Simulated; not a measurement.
## Run report: CH$_{6}$AlB, geometry relaxation

The run: geometry relaxation of CH$_{6}$AlB. Method and program: UKS PBE-D4/6-31G.

It belongs to a series of runs on one base structure; here: end point B relaxed.

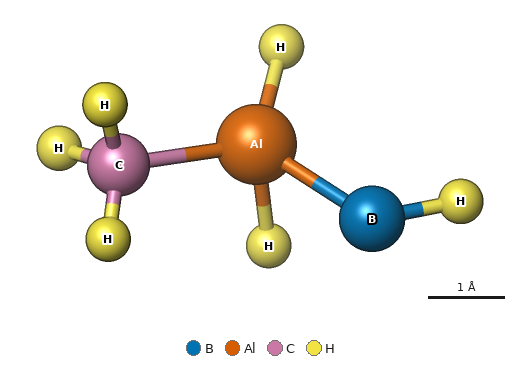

Figure 1. The starting structure (ball-and-stick view, seen at a tilt). Sticks mark near contacts.

**Summary**

| quantity | value |
| --- | --- |
| outcome | converged |
| total energy | −8398.6564 eV |
| mean-field energy | −8398.5390 eV |
| largest force (length of the vector) at the end | 0.018 eV/Å |
| hardware | 1 thread of Intel Xeon (Granite Rapids), 32 GiB of memory available, shared host |
| wall time | 26 s |
| peak memory | 0.16 GiB |

**Input**
```yaml
crystal:
  periodic: [false, false, false]
  atoms:
    - { symbol: B, position_ang: [-0.972, 0.8734, -1.3983] }
    - { symbol: Al, position_ang: [0.1217, 0.6925, 0.2912] }
    - { symbol: C, position_ang: [0.535, -1.1348, 0.9203] }
    - { symbol: H, position_ang: [-1.35083, 0.77955, 0.73354] }
    - { symbol: H, position_ang: [-1.1485, 1.9783, -1.9168] }
    - { symbol: H, position_ang: [1.0038, 1.9486, 0.787] }
    - { symbol: H, position_ang: [-0.2449, -1.8203, 0.7029] }
    - { symbol: H, position_ang: [1.5276, -1.4748, 0.4221] }
    - { symbol: H, position_ang: [0.7358, -1.097, 2.0732] }
magnetization:
  spin_polarized: true
basis:
  gaussian: { orbitals: "6-31G" }
hamiltonian:
  xc: pbe
  dispersion: d4
relax:
  f_tol: 0.02
  max_steps: 50
```

Launch command:
```bash
dft run input.yaml --threads 1 --pin off --max-ram 2048MiB --backend cpu --events-out ev --progress --plain --runs-dir out
```

**The program's output**
```
The last accepted step is kept in [file] (removed where the run ends without a failure and the disk answers)
Engine: dft, x86_64-unknown-linux-gnu
Functional definition: PBE
  parameter kappa = 0.804
  parameter beta = 0.06672455060314922
  exchange = pbe_x(kappa = kappa, mu = beta*pi^2/3)
  correlation = pbe_c(beta = beta)
621 factors; integrals over basis functions are off by at most 2.4e-4 eV
mean field evaluation 1: about -8387.2987 eV, gradient 3.7e1 eV
mean field evaluation 2: about -8313.0654 eV, gradient 9.0e1 eV
mean field evaluation 4: about -8391.0155 eV, gradient 2.2e1 eV
mean field evaluation 8: about -8395.1864 eV, gradient 2.9e-1 eV
mean field evaluation 16: about -8395.1812 eV, gradient 2.3e-5 eV
mean field evaluation 32: about -8394.6515 eV, gradient 3.7e0 eV
mean field -8395.18115643 eV, -308.5172170407 hartree, gradient 7.6e-6 eV, S^2 0.000000; 5 other end points of the search recorded, 0 dependent functions left out
the calculation of the forces begins
reference -8395.18119850 eV, -308.5172185865 hartree; 15, 15 occupied and 28, 28 virtual orbitals, 621 factors
relax step   1: F+E_penalty+E_count = -8395.31942329 eV  Δ(F+E_penalty+E_count) = +0.000e0 eV  max|allowed force component| = 3.101e0 eV/Å  Δτ_max = 0.0000 Å  (117 SCF iters, accepted)
these checks for a lower state are left out or cut short: starts, cluster_reference, orbital_swaps, neighbouring_geometries, increment
621 factors; integrals over basis functions are off by at most 2.5e-4 eV
mean field -8396.23783512 eV, -308.5560492661 hartree, gradient 2.0e-5 eV, S^2 0.000000; 0 other end points of the search recorded, 0 dependent functions left out
[... from here on the field's lines of each further geometry are left out, up to the last ...]
relax step   2: F+E_penalty+E_count = -8396.37352642 eV  Δ(F+E_penalty+E_count) = -1.054e0 eV  max|allowed force component| = 1.806e0 eV/Å  Δτ_max = 0.1938 Å  (31 SCF iters, accepted)
relax step   3: F+E_penalty+E_count = -8396.84305645 eV  Δ(F+E_penalty+E_count) = -4.695e-1 eV  max|allowed force component| = 9.475e-1 eV/Å  Δτ_max = 0.1930 Å  (30 SCF iters, accepted)
relax step   4: F+E_penalty+E_count = -8397.12665311 eV  Δ(F+E_penalty+E_count) = -2.836e-1 eV  max|allowed force component| = 8.715e-1 eV/Å  Δτ_max = 0.1918 Å  (29 SCF iters, accepted)
relax step   5: F+E_penalty+E_count = -8397.43731335 eV  Δ(F+E_penalty+E_count) = -3.107e-1 eV  max|allowed force component| = 1.016e0 eV/Å  Δτ_max = 0.1949 Å  (28 SCF iters, accepted)
relax step   6: F+E_penalty+E_count = -8397.71781772 eV  Δ(F+E_penalty+E_count) = -2.805e-1 eV  max|allowed force component| = 1.259e0 eV/Å  Δτ_max = 0.1442 Å  (27 SCF iters, accepted)
relax step   7: F+E_penalty+E_count = -8397.98632562 eV  Δ(F+E_penalty+E_count) = -2.685e-1 eV  max|allowed force component| = 1.922e0 eV/Å  Δτ_max = 0.1949 Å  (28 SCF iters, accepted)
relax step   8: F+E_penalty+E_count = -8398.26840464 eV  Δ(F+E_penalty+E_count) = -2.821e-1 eV  max|allowed force component| = 6.407e-1 eV/Å  Δτ_max = 0.1949 Å  (25 SCF iters, accepted)
relax step   9: F+E_penalty+E_count = -8398.42402231 eV  Δ(F+E_penalty+E_count) = -1.556e-1 eV  max|allowed force component| = 5.966e-1 eV/Å  Δτ_max = 0.1952 Å  (26 SCF iters, accepted)
relax step  10: F+E_penalty+E_count = -8398.55360255 eV  Δ(F+E_penalty+E_count) = -1.296e-1 eV  max|allowed force component| = 3.788e-1 eV/Å  Δτ_max = 0.2000 Å  (25 SCF iters, accepted)
relax step  11: F+E_penalty+E_count = -8398.63040465 eV  Δ(F+E_penalty+E_count) = -7.680e-2 eV  max|allowed force component| = 2.177e-1 eV/Å  Δτ_max = 0.1983 Å  (25 SCF iters, accepted)
relax step  12: F+E_penalty+E_count = -8398.64700887 eV  Δ(F+E_penalty+E_count) = -1.660e-2 eV  max|allowed force component| = 3.156e-1 eV/Å  Δτ_max = 0.1705 Å  (25 SCF iters, accepted)
relax step  13: F+E_penalty+E_count = -8398.65438974 eV  Δ(F+E_penalty+E_count) = -7.381e-3 eV  max|allowed force component| = 5.287e-2 eV/Å  Δτ_max = 0.1555 Å  (25 SCF iters, accepted)
relax step  14: F+E_penalty+E_count = -8398.65583100 eV  Δ(F+E_penalty+E_count) = -1.441e-3 eV  max|allowed force component| = 1.972e-2 eV/Å  Δτ_max = 0.0974 Å  (23 SCF iters, accepted)
relax step  15: F+E_penalty+E_count = -8398.65627677 eV  Δ(F+E_penalty+E_count) = -4.458e-4 eV  max|allowed force component| = 2.752e-2 eV/Å  Δτ_max = 0.0343 Å  (23 SCF iters, accepted)
relax step  16: F+E_penalty+E_count = -8398.65628921 eV  Δ(F+E_penalty+E_count) = -1.244e-5 eV  max|allowed force component| = 2.777e-2 eV/Å  Δτ_max = 0.0011 Å  (18 SCF iters, accepted)
relax step  17: F+E_penalty+E_count = -8398.65602141 eV  Δ(F+E_penalty+E_count) = +2.678e-4 eV  max|allowed force component| = 6.535e-2 eV/Å  Δτ_max = 0.0136 Å  (22 SCF iters, rejected (line search))
the calculation of the forces begins
reference -8398.53898460 eV, -308.6406149498 hartree; 15, 15 occupied and 28, 28 virtual orbitals, 621 factors
relax step  18: F+E_penalty+E_count = -8398.65637622 eV  Δ(F+E_penalty+E_count) = -8.701e-5 eV  max|allowed force component| = 1.390e-2 eV/Å  Δτ_max = 0.0067 Å  (21 SCF iters, accepted)
621 factors; integrals over basis functions are off by at most 2.3e-4 eV
mean field evaluation 160: about -8391.2946 eV, gradient 3.7e1 eV
```

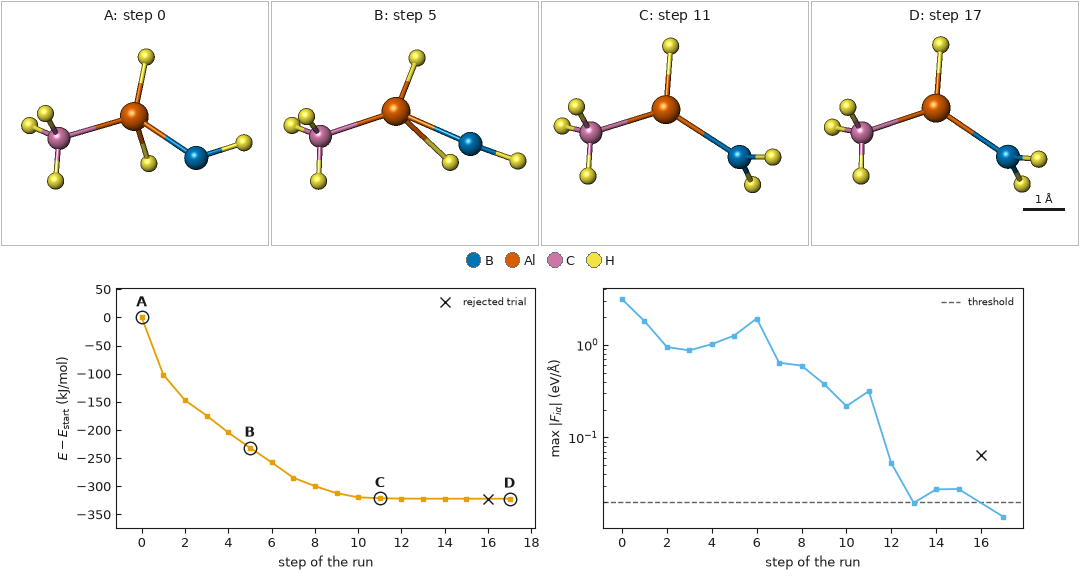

Figure 2. Frames of the relaxation (ball-and-stick view, seen at a tilt) above the curves, on which the letters mark them (the first geometry is step 0 here and step 1 in the log).

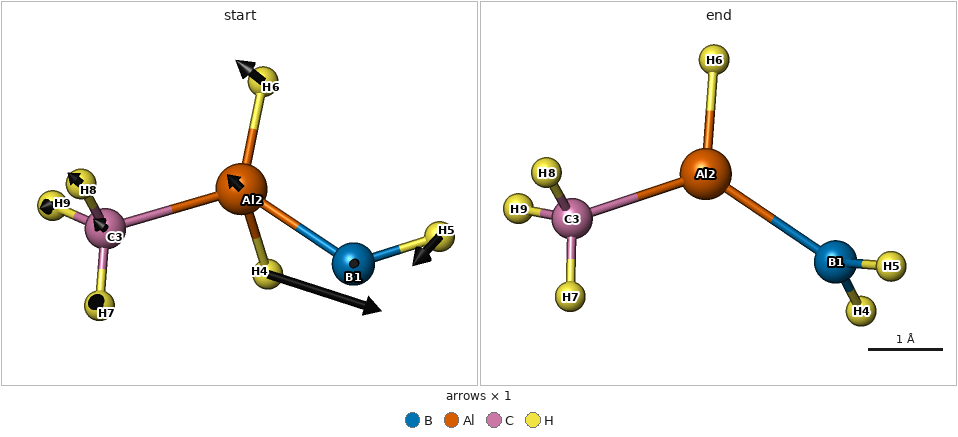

Figure 3. Before (left) and after (right) the relaxation, at one scale (ball-and-stick view, seen at a tilt). The black arrows give the displacements, at true length. After 17 geometry steps the energy has fallen by 322.0 kJ/mol. The largest force component goes from 3.1 to 0.014 eV/Å. The line search rejected the trial step at point 16 (counted from 0) and went back. The atom that moves furthest after the best rigid fit is H4 (1.63 Å). Largest moves by element: H 1.63 Å, B 0.87 Å, Al 0.29 Å, C 0.24 Å. Among the contacts that change: Al2–H4 1.540 → 2.963 Å, B1–H4 2.167 → 1.212 Å, B1–Al2 2.021 → 2.124 Å, C3–H9 1.171 → 1.106 Å. New bonds form: B1–H4 (2.17 → 1.21 Å). Bonds break: Al2–H4 (1.54 → 2.96 Å). Among the angles that change: B1–Al2–C3 117.5° → 125.5°, C3–Al2–H6 120.5° → 116.3°, Al2–B1–H5 120.6° → 122.8°. (Atoms are counted from 1 in the order of the input.)

```
mean field -8398.53894429 eV, -308.6406134683 hartree, gradient 1.3e-5 eV, S^2 0.000000; 1 other end points of the search recorded, 0 dependent functions left out
the calculation of the forces begins
reference -8398.53898460 eV, -308.6406149498 hartree; 15, 15 occupied and 28, 28 virtual orbitals, 621 factors
Total energy: -8398.65641653 eV, -308.6449304938 hartree
Atom 0 at    -1.252128     1.327775    -0.749899 Å, force    -0.002471    -0.011761    -0.006283 eV/Å
Atom 1 at     0.383514     0.649700     0.422746 Å, force     0.004774     0.009744     0.013900 eV/Å
Atom 2 at     0.712598    -1.242430     0.970171 Å, force    -0.000571     0.003458    -0.005932 eV/Å
Atom 3 at    -2.301546     1.695528    -0.267860 Å, force     0.004402     0.001733     0.001320 eV/Å
Atom 4 at    -1.211432     1.392608    -1.959561 Å, force     0.000540     0.003174     0.003582 eV/Å
Atom 5 at     1.480811     1.753287     0.934285 Å, force    -0.004915    -0.009748    -0.004541 eV/Å
Atom 6 at    -0.068226    -1.938240     0.622352 Å, force     0.000463    -0.001597    -0.000423 eV/Å
Atom 7 at     1.686916    -1.582524     0.570245 Å, force    -0.001853    -0.000006     0.001445 eV/Å
Atom 8 at     0.777163    -1.310254     2.072661 Å, force    -0.000370     0.005004    -0.003068 eV/Å
Dipole moment:    -0.048799    -0.158896    -0.005076 e Å
```

**Trajectory as extended XYZ (Å, eV, eV/Å), 12 of the 18 frames kept, from step=1 to step=18**
```
9
Properties=species:S:1:pos:R:3:forces:R:3 step=1 energy=-8395.31942
B    -0.9720    0.8734   -1.3983    0.9496   1.8749  -0.2117
Al    0.1217    0.6925    0.2912    1.8861  -1.9813   0.7665
C     0.5350   -1.1348    0.9203    3.1014   0.6341   1.5159
H    -1.3508    0.7795    0.7335   -2.1784   0.6943   0.0493
H    -1.1485    1.9783   -1.9168   -1.2032  -0.5907  -0.4056
H     1.0038    1.9486    0.7870    0.0819   0.3861  -0.4757
H    -0.2449   -1.8203    0.7029   -1.0070  -0.9956  -0.2481
H     1.5276   -1.4748    0.4221   -1.3087   0.2292   0.7041
H     0.7358   -1.0970    2.0732   -0.3217  -0.2510  -1.6947
9
Properties=species:S:1:pos:R:3:forces:R:3 step=3 energy=-8396.84306
B    -0.7658    1.1512   -1.3231   -0.4299   0.9475   0.1105
Al    0.1839    0.5798    0.4199    0.2210   0.1569  -0.4148
C     0.6280   -1.2273    0.9975   -0.1195  -0.0688   0.0538
H    -1.5047    0.9713    0.5344   -0.1397   0.3724  -0.6409
H    -1.4434    1.9694   -2.0099    0.2972  -0.8719   0.6243
H     0.9955    1.9846    0.6771   -0.1145  -0.0188  -0.0052
H    -0.2076   -1.8964    0.7376    0.0778  -0.1394   0.0693
H     1.5453   -1.5642    0.4978    0.1291  -0.1538   0.0052
H     0.7764   -1.2228    2.0839    0.0785  -0.2241   0.1978
9
Properties=species:S:1:pos:R:3:forces:R:3 step=4 energy=-8397.12665
B    -0.7708    1.2083   -1.2707   -0.5117   0.2873   0.6096
Al    0.2136    0.5695    0.4169    0.3969   0.2222  -0.6139
C     0.6403   -1.2471    1.0134   -0.3138  -0.0747   0.0868
H    -1.5056    1.0665    0.3679   -0.0064   0.3388  -0.8715
H    -1.5006    1.9338   -1.9602    0.2341  -0.4640   0.4714
H     0.9781    1.9960    0.6810   -0.1128  -0.0301   0.1408
H    -0.1929   -1.9235    0.7538    0.0988  -0.0629   0.0503
H     1.5538   -1.5934    0.5133    0.1482  -0.0869  -0.0487
H     0.7918   -1.2646    2.0997    0.0668  -0.1297   0.1752
9
Properties=species:S:1:pos:R:3:forces:R:3 step=6 energy=-8397.71782
B    -0.8192    1.2417   -1.2113   -1.2594   0.3659   1.1381
Al    0.3551    0.5499    0.3096    0.4648   0.3055  -0.3920
C     0.6623   -1.2704    1.0277   -0.3454  -0.0631  -0.0638
H    -1.5080    1.2358    0.0750    0.2776   0.0252  -0.9416
H    -1.6222    1.8874   -1.8926    0.6637  -0.4228   0.0941
H     0.9412    1.9963    0.8554   -0.0850  -0.2522   0.0560
H    -0.1930   -1.9417    0.8152    0.1235   0.0859   0.0069
H     1.5502   -1.6843    0.5252    0.1143  -0.0807  -0.0383
H     0.8414   -1.2692    2.1108    0.0459   0.0363   0.1406
9
Properties=species:S:1:pos:R:3:forces:R:3 step=7 energy=-8397.98633
B    -0.9462    1.2671   -1.0872    0.6733   0.1778  -1.2113
Al    0.4877    0.5507    0.2176    0.1132   0.1655  -0.1745
C     0.6769   -1.2730    1.0261    0.0815  -0.0304  -0.1704
H    -1.5547    1.2896   -0.1064   -1.5115   0.0487   1.9223
H    -1.6233    1.8636   -1.8930    0.5514  -0.2390  -0.3478
H     0.9462    1.9707    0.9665    0.0237  -0.3497  -0.0597
H    -0.1949   -1.9319    0.8394    0.0855   0.2022  -0.0510
H     1.5535   -1.7489    0.5397   -0.0464  -0.0563   0.1015
H     0.8625   -1.2423    2.1125    0.0293   0.0813  -0.0091
9
Properties=species:S:1:pos:R:3:forces:R:3 step=9 energy=-8398.42402
B    -1.0637    1.2904   -0.9654   -0.5966   0.3443  -0.2024
Al    0.5034    0.5691    0.2045    0.0108   0.0337   0.2537
C     0.7290   -1.2623    0.9874    0.1231  -0.0471  -0.1492
H    -1.9215    1.4002   -0.0742   -0.0035   0.0155  -0.2734
H    -1.4471    1.7603   -2.0406    0.4179  -0.3515   0.4906
H     1.1008    1.8531    1.0589    0.1117  -0.1300  -0.1197
H    -0.1753   -1.8723    0.8104    0.0315   0.0079  -0.0106
H     1.5906   -1.8156    0.5565   -0.1179   0.1179   0.0625
H     0.8915   -1.1775    2.0776    0.0229   0.0092  -0.0516
9
Properties=species:S:1:pos:R:3:forces:R:3 step=10 energy=-8398.55360
B    -1.1321    1.3071   -0.8771   -0.3788   0.0746  -0.1288
Al    0.4774    0.5858    0.2726   -0.1702   0.0338   0.0081
C     0.7309   -1.2601    0.9819    0.0118  -0.0630  -0.1231
H    -2.1006    1.4642   -0.1359    0.0608   0.0348  -0.1663
H    -1.3432    1.6795   -2.0212    0.2079  -0.1546   0.2816
H     1.2427    1.8252    0.9977    0.2153   0.0434   0.0540
H    -0.1447   -1.8937    0.7513    0.0573   0.0095   0.0208
H     1.6271   -1.7624    0.5669   -0.0453   0.0678   0.0591
H     0.8501   -1.2002    2.0789    0.0411  -0.0463  -0.0055
9
Properties=species:S:1:pos:R:3:forces:R:3 step=12 energy=-8398.64701
B    -1.2708    1.3495   -0.7754   -0.0012   0.0186  -0.1166
Al    0.3649    0.6122    0.3953   -0.0486   0.0711  -0.0301
C     0.7249   -1.2637    0.9869    0.0472  -0.1065  -0.0926
H    -2.3241    1.6992   -0.2672    0.1569  -0.0483  -0.0967
H    -1.2143    1.5042   -1.9905   -0.0237  -0.0570   0.3156
H     1.4602    1.7250    0.9124   -0.0494  -0.0375  -0.0279
H    -0.0428   -1.9937    0.6670    0.0942   0.1071   0.0425
H     1.7104   -1.5984    0.5943   -0.1580   0.0578   0.0520
H     0.7991   -1.2890    2.0923   -0.0174  -0.0054  -0.0462
9
Properties=species:S:1:pos:R:3:forces:R:3 step=13 energy=-8398.65439
B    -1.2545    1.3324   -0.7536    0.0186  -0.0268   0.0091
Al    0.3683    0.6371    0.4263   -0.0139   0.0090  -0.0287
C     0.7219   -1.2519    0.9649   -0.0529   0.0328   0.0415
H    -2.2746    1.7688   -0.2675   -0.0204  -0.0077  -0.0133
H    -1.2246    1.3512   -1.9649   -0.0095   0.0214   0.0010
H     1.4395    1.7556    0.9520    0.0339   0.0031   0.0060
H    -0.0540   -1.9574    0.6256    0.0087   0.0012  -0.0130
H     1.6982   -1.5818    0.5642    0.0150  -0.0060  -0.0025
H     0.7875   -1.3085    2.0680    0.0206  -0.0271  -0.0003
9
Properties=species:S:1:pos:R:3:forces:R:3 step=15 energy=-8398.65628
B    -1.2536    1.3302   -0.7511   -0.0045  -0.0170  -0.0161
Al    0.3807    0.6457    0.4191    0.0017   0.0227   0.0275
C     0.7134   -1.2432    0.9709    0.0010  -0.0125  -0.0076
H    -2.3020    1.7003   -0.2689    0.0068   0.0019   0.0035
H    -1.2123    1.3971   -1.9607    0.0000   0.0048   0.0054
H     1.4776    1.7470    0.9350   -0.0011  -0.0016  -0.0082
H    -0.0651   -1.9430    0.6264    0.0003  -0.0029  -0.0017
H     1.6886   -1.5807    0.5711   -0.0009  -0.0039  -0.0015
H     0.7803   -1.3079    2.0734   -0.0033   0.0086  -0.0014
9
Properties=species:S:1:pos:R:3:forces:R:3 step=16 energy=-8398.65629
B    -1.2533    1.3299   -0.7510   -0.0047  -0.0159  -0.0162
Al    0.3812    0.6464    0.4193    0.0001   0.0174   0.0278
C     0.7131   -1.2429    0.9707    0.0021  -0.0105  -0.0074
H    -2.3022    1.6992   -0.2689    0.0069   0.0018   0.0035
H    -1.2122    1.3967   -1.9606   -0.0001   0.0046   0.0051
H     1.4784    1.7471    0.9354    0.0002  -0.0001  -0.0076
H    -0.0656   -1.9425    0.6260   -0.0001  -0.0022  -0.0018
H     1.6883   -1.5807    0.5709   -0.0009  -0.0039  -0.0015
H     0.7800   -1.3078    2.0732   -0.0036   0.0088  -0.0019
9
Properties=species:S:1:pos:R:3:forces:R:3 step=18 energy=-8398.65638
B    -1.2521    1.3278   -0.7499   -0.0025  -0.0118  -0.0063
Al    0.3835    0.6497    0.4227    0.0048   0.0097   0.0139
C     0.7126   -1.2424    0.9702   -0.0006   0.0035  -0.0059
H    -2.3015    1.6955   -0.2679    0.0044   0.0017   0.0013
H    -1.2114    1.3926   -1.9596    0.0005   0.0032   0.0036
H     1.4808    1.7533    0.9343   -0.0049  -0.0097  -0.0045
H    -0.0682   -1.9382    0.6224    0.0005  -0.0016  -0.0004
H     1.6869   -1.5825    0.5702   -0.0019   0.0000   0.0014
H     0.7772   -1.3103    2.0727   -0.0004   0.0050  -0.0031
```
